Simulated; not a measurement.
# Stack of 1T-CoClBr under alpha-Ga2S3 ferroelectric layer, shifted by a third of the diagonal in a perpendicular field, part 2 of 4

Wanted: the out-of-plane response of the stack of 1T-CoClBr under alpha-Ga2S3 ferroelectric layer, shifted by a third of the diagonal. A positive field points along +c.

Plane-wave DFT, PBE-D3(BJ), built-in PAW.

So far. Step 2 (Relaxation): The lattice constant a goes from 3.643 to 3.600 Å.

## 3. Atoms held, field 0

A sawtooth potential applies the field, turning back in the middle of the vacuum. With the dipole correction the typed value is the field outside the slab. The induced dipole is small, so the SCF threshold is tight.

The cell differs from the one that the last finished run ended in (c 53.648 → 30.334 Å).

File input.yaml:

```yaml
crystal:
  lattice:
    - [3.5995484713, 0.0, 0.0]
    - [-1.7997742356, 3.1173004183, 0.0]
    - [0.0, 0.0, 30.3342997361]
  atoms:
    - { symbol: Br, position: [0.6666666667, 0.3333333333, 0.2966938442], spin: 0.19 }
    - { symbol: Co, position: [0.0, 0.0, 0.3458452146], spin: 2.46 }
    - { symbol: Cl, position: [0.3333333333, 0.6666666667, 0.388007395], spin: 0.16 }
    - { symbol: S, position: [0.3333333333, 0.6666666667, 0.5072423169] }
    - { symbol: Ga, position: [0.6666666667, 0.3333333333, 0.5420092679] }
    - { symbol: S, position: [0.6666666667, 0.3333333333, 0.6147816249] }
    - { symbol: Ga, position: [0.0, 0.0, 0.6652950414] }
    - { symbol: S, position: [0.3333333333, 0.6666666667, 0.7033061558] }
magnetization:
  spin_polarized: true
kpoints:
  mp_grid: { grid: [18, 18, 1] }
  band_path:
    path: [[0, 0, 0], [0.5, 0, 0], [0.33333333, 0.33333333, 0], [0, 0, 0]]
    npoints: 16
hamiltonian:
  xc: pbe
  dispersion: d3bj
scf:
  occupations: { method: fermi_dirac, width: 0.05 }
  convergence: { dr2_threshold: 1.0e-10 }
efield:
  axis: 3
  dipole_correction: true
  ramp_position: 0.97
  ramp_width: 0.06
  amplitude: 0
output:
  dos: { projected: true, e_range: [-6, 5] }
  bader: true
  write_potential: true
  write_density: true
  volumetric_format: npy
  elf: true
```

The run is started by

```
> dft run input.yaml --threads 4 --pin off --max-ram 12288MiB --backend cpu --events-out ev --progress --plain --runs-dir out
```

Numbers of over 12 decimals in the logs are rounded to 6 here.

The program printed:

```text
[...]
Crystal: 8 atoms, lattice volume = 340.377 Å³
Basis set: ecut = 420 eV, 6545 PW (Γ)
Bands: 47, of which v1, the nominal top of the filled ones, is band 38 counted from 1 (37 counted from 0)
Symmetry: 6 space group operations
k-points: 37 of 324 (time reversal used)
[...]
Starting moments: Σ|m| = 2.81 μB on 3 of 8 sites
[...]
SCF iter   1: F=—  HF=-19266.492565 eV  |F-HF|=—  |Δ(HF+E_count)|=         —  Δρ=1.93e-2 (↑1.93e-2 ↓1.67e-2)  dr2=3.84e0  dr2_m=3.09e-1  M=3.000 μB ∫|m|=3.010 μB  β_m=1.00  ethr=3.10e-3  p=0.000 e·Å  D=2.32e-8 V/Å  ΔV_dip=-0.00 eV  dr2_dipole=2.10e-1  V_vac-E_F(+/−)=5.42/5.42 eV  ⟨swp⟩=10.0  Hψ=17122  notcnv=0  defer=32
[...]
efield: sawtooth ramp at fractional position 0.9700 (set: `efield.ramp_position`, or a place that a band, a saddle search or an elastic batch's reference lends), width 0.0600; the density the first Hamiltonian is built on has a dipole p = 0.000 e·Å; the dipole correction subtracts the counter field D = 2.32e-8 V/Å, which shifts the + side's vacuum level by -0.00 eV against the − side's; the planar-averaged density in the ramp window peaks in size at 3.3e-6 e/Å³
[...]
SCF iter   2: F=—  HF=-19266.470890 eV  |F-HF|=—  |Δ(HF+E_count)|=   2.17e-2  Δρ=1.41e-2 (↑8.70e-3 ↓1.41e-2)  dr2=8.70e0  dr2_m=6.89e-2  M=2.716 μB ∫|m|=2.747 μB  β_m=0.25  ethr=3.10e-3  p=-0.206 e·Å  D=-1.09e-1 V/Å  ΔV_dip=3.32 eV  dr2_dipole=4.49e0  V_vac-E_F(+/−)=8.03/4.72 eV  ⟨swp⟩=3.3  Hψ=6403  notcnv=0  defer=175  recentre
density mixer auto → msr1: a metal under ldos (density of states about μ 0.86 of a free-electron gas's, 62 screened modes)
SCF iter   3: F=—  HF=-19266.705332 eV  |F-HF|=—  |Δ(HF+E_count)|=   2.34e-1  Δρ=1.00e-2 (↑8.58e-3 ↓1.00e-2)  dr2=6.70e-1  dr2_m=7.43e-2  M=3.000 μB ∫|m|=3.015 μB  β_m=0.44  ethr=3.10e-3  p=-0.086 e·Å  D=-4.57e-2 V/Å  ΔV_dip=1.38 eV  dr2_dipole=5.75e-3  V_vac-E_F(+/−)=6.62/5.24 eV  ⟨swp⟩=2.9  Hψ=4619  notcnv=0  defer=195
[...]
SCF iter  20: F=-19267.259445 eV  HF=-19267.259445 eV  |F-HF|=7.28e-11  |Δ(HF+E_count)|=  6.91e-11  Δρ=3.97e-8 (↑3.27e-8 ↓3.97e-8)  dr2=3.94e-11  dr2_m=2.09e-12  M=2.981 μB ∫|m|=3.018 μB  ethr=1.00e-12  p=-0.065 e·Å  D=-3.43e-2 V/Å  ΔV_dip=1.04 eV  dr2_dipole=5.88e-12  V_vac-E_F(+/−)=6.71/5.67 eV  ⟨swp⟩=15.3  Hψ=13834  notcnv=0
[...]
SCF 1 converged in 20 iterations: F = -19267.259445 eV  dr2 = 3.94e-11
[...]
NSCF: frozen V_eff on 49 k-points
efield: sawtooth ramp at fractional position 0.9700 (kept from the solve that this one continues, or follows in the run), width 0.0600; the density the first Hamiltonian is built on has a dipole p = -0.065 e·Å; the dipole correction subtracts the counter field D = -3.43e-2 V/Å, which shifts the + side's vacuum level by +1.04 eV against the − side's; the planar-averaged density in the ramp window peaks in size at 1.9e-6 e/Å³
SCF converged after 20 iterations
Magnetization: 2.9805 μB (38.9903 up, 36.0097 down)
Absolute magnetization: 3.0166 μB (∫|ρ↑−ρ↓|, with the PAW one-centre terms)
[...]
Per-site moments (μB) at R_I (Å): [(0.190389, 1.055058), (2.457892, 1.006589), (0.161588, 1.006589), (0.00123956, 0.961325), (0.000109908, 0.910593), (0.00034333, 0.910593), (1.6709368217396043e-5, 0.980364), (0.000179948, 0.980364)]
Free energy (F): -19267.259445 eV
[...]
Internal energy: -19267.250205 eV  (E = F + TS)
E sigma→0 (E₀):  -19267.254825 eV
Entropy (-TS):   -0.009240 eV (-1.155 meV/atom)
Fermi energy:    -0.099566 eV
Dipole field:    D = -0.034331 V/Å  (p = -0.064578 e·Å, saw-weighted, corrected)
Work function:   Φ+ = 6.7115 eV   Φ− = 5.6701 eV
Levels:          The Fermi level and band energies are counted from a zero that moves with the ramp; work functions are not
[...]
--- Band table (eV; the first three rows and the last of 74) ---
  k-point 0 ↑: bands = [... 34 lower, -0.4917, -0.4204, -0.4204, -0.3772, -0.3772, 1.6698, 2.9531, 3.7258, ... 5 higher]
  k-point 1 ↑: bands = [... 34 lower, -0.6636, -0.5346, -0.4440, -0.4304, -0.2720, 1.8624, 3.1137, 3.8437, ... 5 higher]
  k-point 2 ↑: bands = [... 34 lower, -0.9270, -0.8165, -0.7084, -0.5049, -0.1962, 2.2573, 3.3801, 4.1285, ... 5 higher]
  k-point 36 ↓: bands = [... 34 lower, -0.4319, -0.3462, -0.0238, 1.0989, 1.2828, 2.3607, 3.1423, 4.5719, ... 5 higher]
--- Bader charges: 8 sites ---
  site symbol  charge [e]  shift [e]    m [muB]
     0     Br     -0.4578     0.0030     0.2711
     1     Co      1.0115     0.0059     2.4978
     2     Cl     -0.5746     0.0030     0.2078
     3      S     -0.8010     0.0028     0.0026
     4     Ga      1.1919     0.0045     0.0003
     5      S     -0.8789     0.0013     0.0006
     6     Ga      1.2723     0.0014     0.0000
     7      S     -0.7634     0.0018     0.0003
  estimated error of the sums over rays = 4.8e-4 e
```

It took 88 s on 4 threads of Arm Neoverse V2, shared host; peak memory 1.6 GiB.

The column dr2 measures how far the density is from self-consistency, as an energy; F and HF (Harris–Foulkes) agree once it is small.

This step gave:

| Item | Value |
| --- | --- |
| energy at zero smearing | -19267.2548 eV |
| total moment | 2.981 μB |
| site moments | 0.1904, 2.458, 0.1616, 0.001240, 1.10e-4, 3.43e-4, 1.67e-5, 1.80e-4 μB |
| dipole along the normal | -0.06458 e·Å |
| gap along the path | 0.158 eV |
| step between the vacuum levels | 1.041 eV |
| ionisation energy, upper face | 6.794 eV |
| electron affinity, upper face | 6.636 eV |
| ionisation energy, lower face | 5.752 eV |
| gap, the smaller of path and mesh | 0.158 eV |

Running mean over a fixed 2.7 Å (it still follows the layers) of the planar mean; the ramp of the sawtooth is left out. The electron's electrostatic potential energy less the Fermi level by z:

| z (Å) | electron's electrostatic potential energy less the Fermi level (eV) |
| --- | --- |
| 5.0 | 5.67 |
| 7.5 | 2.84 |
| 10.0 | -7.08 |
| 12.5 | 0.332 |
| 15.0 | -2.31 |
| 17.5 | -2.14 |
| 20.0 | -4.35 |
| 22.5 | 2.98 |
| 25.0 | 6.71 |

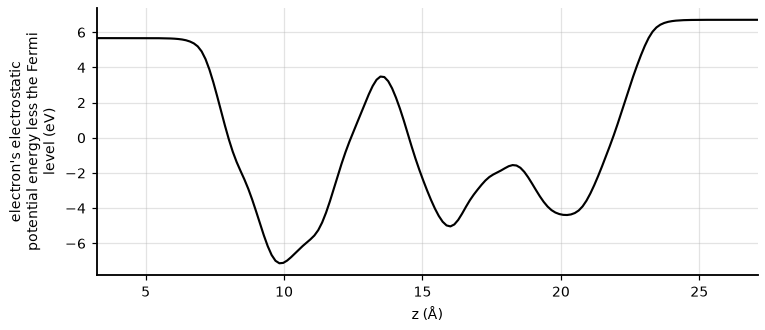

Electron's electrostatic potential energy less the Fermi level, plotted against z.

The density of states has structure finer than the step of the table below, so its rows give means over 0.5 eV, whole bins alone (the curve runs from -6 to 2.05 eV). Peaks (eV: height): total -4.95: 13.6, -4.46: 13.1, -4.26: 13.9, -4.07: 12.7, -0.95: 12.2, -0.54: 16.2, 0.31: 15.2; up -4.95: 12.1, -4.46: 11.5, -4.40: 9.15, -4.26: 9.81, -4.07: 10.5, -1.97: 8.95, -1.86: 9.22; down -3.46: 7.60, -3.41: 8.16, -0.62: 7.27, -0.54: 8.30, -0.27: 8.94, 0.31: 15.2, 1.47: 8.27.

Table of density of states by energy, zero at the Fermi level of the run, which the smearing sets inside the gap; means over each step; values in states/eV a cell:

| energy (eV) | total | up | down |
| --- | --- | --- | --- |
| -5.5 | 2.63 | 1.62 | 1.01 |
| -5.0 | 4.37 | 2.67 | 1.71 |
| -4.5 | 6.22 | 3.79 | 2.43 |
| -4.0 | 6.50 | 3.81 | 2.69 |
| -3.5 | 7.90 | 3.26 | 4.64 |
| -3.0 | 6.98 | 4.16 | 2.82 |
| -2.5 | 7.06 | 3.25 | 3.81 |
| -2.0 | 7.13 | 4.56 | 2.57 |
| -1.5 | 3.75 | 2.48 | 1.28 |
| -1.0 | 6.23 | 4.29 | 1.95 |
| -0.5 | 8.45 | 3.30 | 5.15 |
| 0.0 | 2.01 | 0.379 | 1.63 |
| 0.5 | 1.25 | 0 | 1.25 |
| 1.0 | 0.998 | 0 | 0.998 |
| 1.5 | 2.99 | 0 | 2.99 |

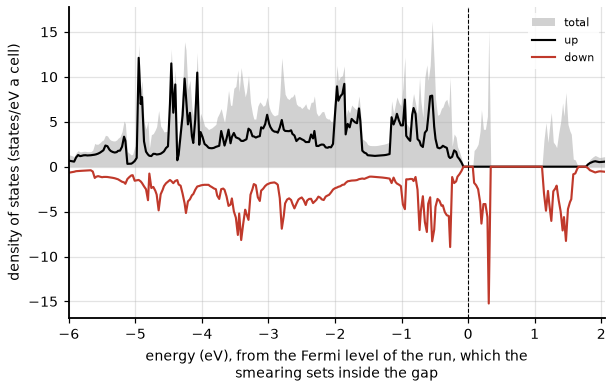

Density of states against energy. Down spins are drawn negative.

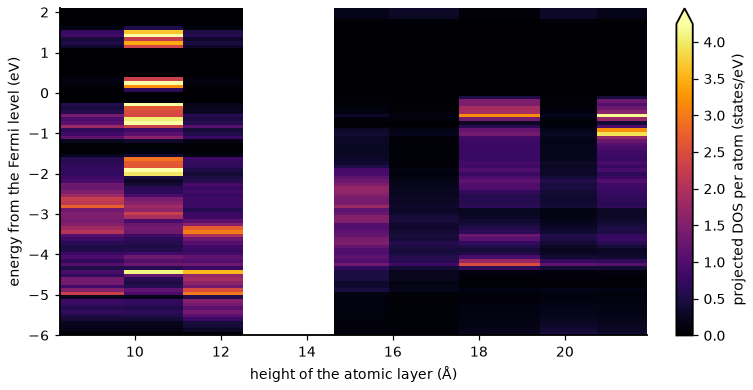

Projected DOS per atom over height of the atomic layer and energy from the Fermi level. Layers: Br Co Cl S Ga S Ga S from below.

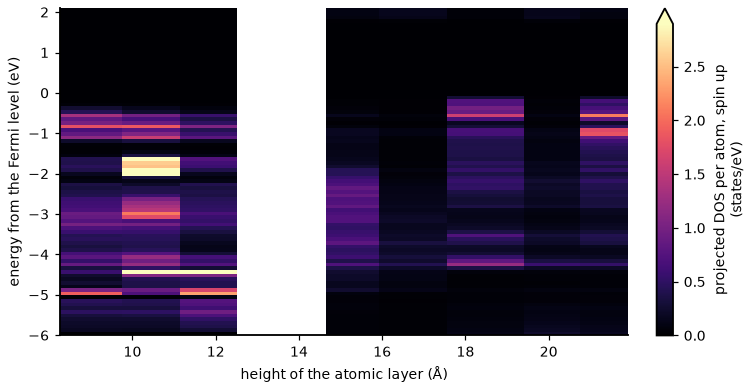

Projected DOS per atom, spin up over height of the atomic layer and energy from the Fermi level. Layers: Br Co Cl S Ga S Ga S from below.

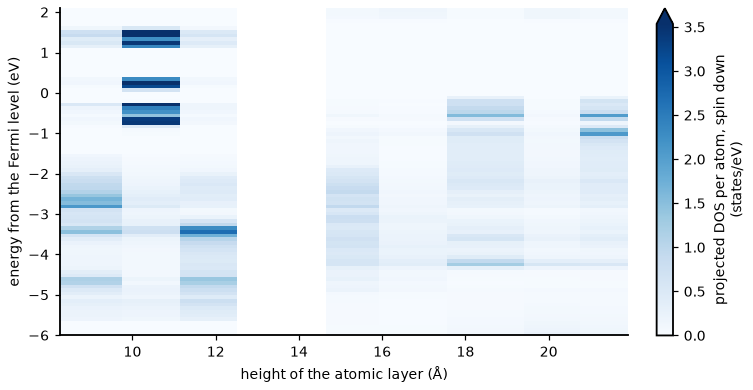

Projected DOS per atom, spin down over height of the atomic layer and energy from the Fermi level. Layers: Br Co Cl S Ga S Ga S from below.

Deep bands are left out, so band numbers here count from the lowest band kept and differ from the log's. The electronic bands at the labelled points (eV, zero at the Fermi level of the run, which the smearing sets inside the gap; # counts the bands kept):

| point | up #17 | up #18 | up #19 | up #20 | down #14 | down #16 | down #17 | down #18 |
| --- | --- | --- | --- | --- | --- | --- | --- | --- |
| Γ | -0.32 | -0.32 | -0.28 | -0.28 | -0.39 | -0.28 | -0.28 | 0.16 |
| M | -0.94 | -0.79 | -0.52 | -0.36 | -0.94 | -0.36 | -0.25 | 0.20 |
| K | -1.69 | -1.17 | -0.85 | -0.50 | -2.00 | -0.33 | -0.25 | 0.08 |
| Γ | -0.32 | -0.32 | -0.28 | -0.28 | -0.39 | -0.28 | -0.28 | 0.16 |

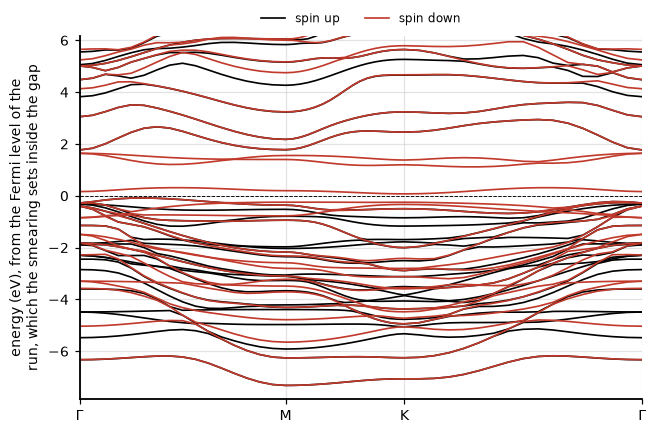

Electronic bands along the path; the two colours are the two spins.

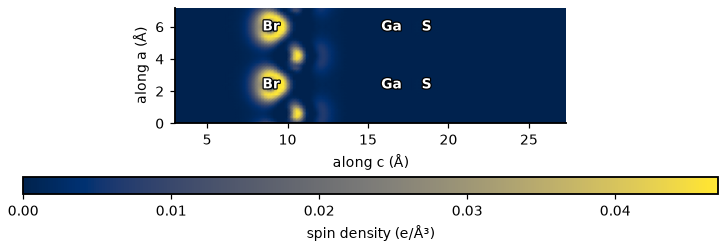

Spin density in the ca plane at fractional y = 0.333, with atoms of Br and Ga and S within 0.2 Å of it. The far vacuum is left out of the map.

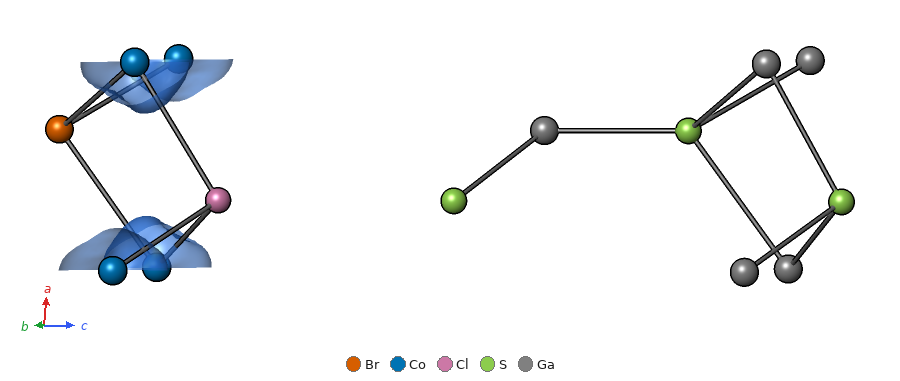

Surface of spin density = 0.3 e/Å³, which holds about 70 % of the integral of its size.

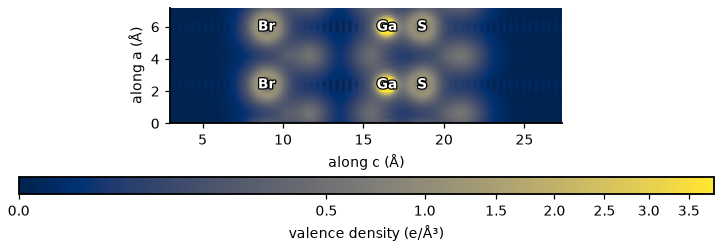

Valence density in the ca plane at fractional y = 0.333, with atoms of Br and Ga and S within 0.2 Å of it. It is the smooth field of the valence electrons, not physical close to the nuclei. The colour scale is stretched toward low values. The far vacuum is left out of the map.

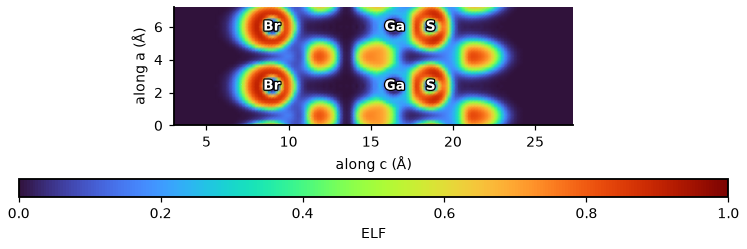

ELF in the ca plane at fractional y = 0.333, with atoms of Br and Ga and S within 0.2 Å of it. It is the smooth field of the valence electrons, not physical close to the nuclei. The far vacuum is left out of the map.

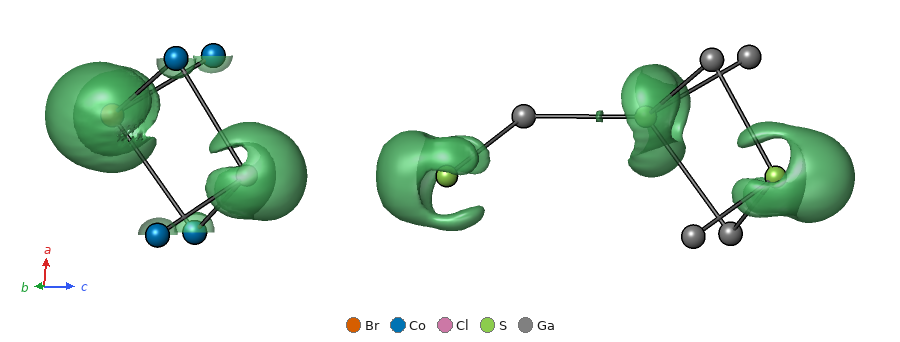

Surface of ELF = 0.85.

The gap is 0.16 eV, with the valence edge 6.79 eV and the conduction edge 6.64 eV under the upper vacuum level.

## 4. Atoms held, field 0.05 V/Å

Changes to input.yaml since step 3:

```diff
@@ -32,6 +32,4 @@
   ramp_width: 0.06
-  amplitude: 0
+  amplitude: 0.05
 output:
-  dos: { projected: true, e_range: [-6, 5] }
-  bader: true
   write_potential: true
@@ -39,2 +37 @@
   volumetric_format: npy
-  elf: true
```

The program printed:

```text
[...]
Crystal: 8 atoms, lattice volume = 340.377 Å³
Basis set: ecut = 420 eV, 6545 PW (Γ)
Bands: 47, of which v1, the nominal top of the filled ones, is band 38 counted from 1 (37 counted from 0)
Symmetry: 6 space group operations
k-points: 37 of 324 (time reversal used)
[...]
Starting moments: Σ|m| = 2.81 μB on 3 of 8 sites
[...]
k-point 1 ↑: bands = [... 34 lower, -0.6568, -0.5429, -0.4524, -0.4238, -0.2651, 1.8678, 3.1233, 3.8214, ... 5 higher]
  k-point 2 ↑: bands = [... 34 lower, -0.9200, -0.8244, -0.7012, -0.5134, -0.1895, 2.2626, 3.3887, 4.1084, ... 5 higher]
  k-point 36 ↓: bands = [... 34 lower, -0.4360, -0.3509, -0.0302, 1.0947, 1.2781, 2.3673, 3.1472, 4.5775, ... 5 higher]
[key lines of the parts left out:]
SCF converged after 21 iterations
Magnetization: 2.9778 μB (38.9889 up, 36.0111 down)
Free energy (F): -19267.257293 eV
Fermi energy:    -0.100319 eV
Dipole field:    D = -0.011424 V/Å  (p = -0.021488 e·Å, saw-weighted, corrected)
```

Wall time 74 s (4 threads); peak memory 1.6 GiB; 4.8 min of CPU time.

The dipole is -0.0215 e·Å, 0.0431 e·Å from its value without field, and the gap 0.145 eV.

## 5. Atoms held, field -0.05 V/Å

Changes to input.yaml since step 4:

```diff
@@ -32,3 +32,3 @@
   ramp_width: 0.06
-  amplitude: 0.05
+  amplitude: -0.05
 output:
```

The program printed:

```text
[...]
Crystal: 8 atoms, lattice volume = 340.377 Å³
Basis set: ecut = 420 eV, 6545 PW (Γ)
Bands: 47, of which v1, the nominal top of the filled ones, is band 38 counted from 1 (37 counted from 0)
Symmetry: 6 space group operations
k-points: 37 of 324 (time reversal used)
[...]
Starting moments: Σ|m| = 2.81 μB on 3 of 8 sites
[...]
k-point 1 ↑: bands = [... 34 lower, -0.6711, -0.5257, -0.4377, -0.4349, -0.2796, 1.8566, 3.1033, 3.8648, ... 5 higher]
  k-point 2 ↑: bands = [... 34 lower, -0.9347, -0.8080, -0.7162, -0.4958, -0.2036, 2.2515, 3.3707, 4.1464, ... 5 higher]
  k-point 36 ↓: bands = [... 34 lower, -0.4272, -0.3410, -0.0168, 1.1037, 1.2881, 2.3534, 3.1369, 4.5657, ... 5 higher]
[key lines of the parts left out:]
SCF converged after 21 iterations
Magnetization: 2.9832 μB (38.9916 up, 36.0084 down)
Free energy (F): -19267.263749 eV
Fermi energy:    -0.098624 eV
Dipole field:    D = -0.057192 V/Å  (p = -0.107581 e·Å, saw-weighted, corrected)
```

It took 75 s on 4 threads; peak memory 1.6 GiB; 4.9 min of CPU time.

The dipole is -0.108 e·Å, -0.0430 e·Å from its value without field, and the gap 0.172 eV.

## 6. Atoms held, field 0.1 V/Å

Changes to input.yaml since step 5:

```diff
@@ -30,5 +30,5 @@
   dipole_correction: true
-  ramp_position: 0.97
-  ramp_width: 0.06
-  amplitude: -0.05
+  ramp_position: 0.9588
+  ramp_width: 0.0775
+  amplitude: 0.1
 output:
```

The program printed:

```text
[...]
Crystal: 8 atoms, lattice volume = 340.377 Å³
Basis set: ecut = 420 eV, 6545 PW (Γ)
Bands: 47, of which v1, the nominal top of the filled ones, is band 38 counted from 1 (37 counted from 0)
Symmetry: 6 space group operations
k-points: 37 of 324 (time reversal used)
[...]
Starting moments: Σ|m| = 2.81 μB on 3 of 8 sites
[...]
k-point 1 ↑: bands = [... 34 lower, -0.6441, -0.5441, -0.4538, -0.4112, -0.2523, 1.8792, 3.1388, 3.8039, ... 5 higher]
  k-point 2 ↑: bands = [... 34 lower, -0.9071, -0.8252, -0.6881, -0.5148, -0.1768, 2.2739, 3.4032, 4.0921, ... 5 higher]
  k-point 36 ↓: bands = [... 34 lower, -0.4330, -0.3483, -0.0297, 1.0976, 1.2806, 2.3799, 3.1581, 4.5892, ... 5 higher]
[key lines of the parts left out:]
SCF converged after 20 iterations
Magnetization: 2.9750 μB (38.9875 up, 36.0125 down)
Free energy (F): -19267.257298 eV
Fermi energy:    -0.094393 eV
Dipole field:    D = 0.011525 V/Å  (p = 0.021680 e·Å, saw-weighted, corrected)
```

It took 73 s on 4 threads; peak memory 1.6 GiB.

The dipole is 0.0217 e·Å, 0.0863 e·Å from its value without field, and the gap 0.133 eV.

(Part 2 of 4 ends here.)

[Logs are printed without paths, hosts, clocks, repeated set-up lines and the standing remarks that a program may print on its own settings, such as how far it seeks lower states.]

[Hosts, paths, dates, database ids (printed as entryN), source tags and the programs' standing remarks are cut or masked in the printed files.]

[Maps of the electrostatic potential energy from the program leave out the sawtooth potential of an applied field or a dipole correction, so their vacuum need not be flat; planar profiles and work functions include it.]
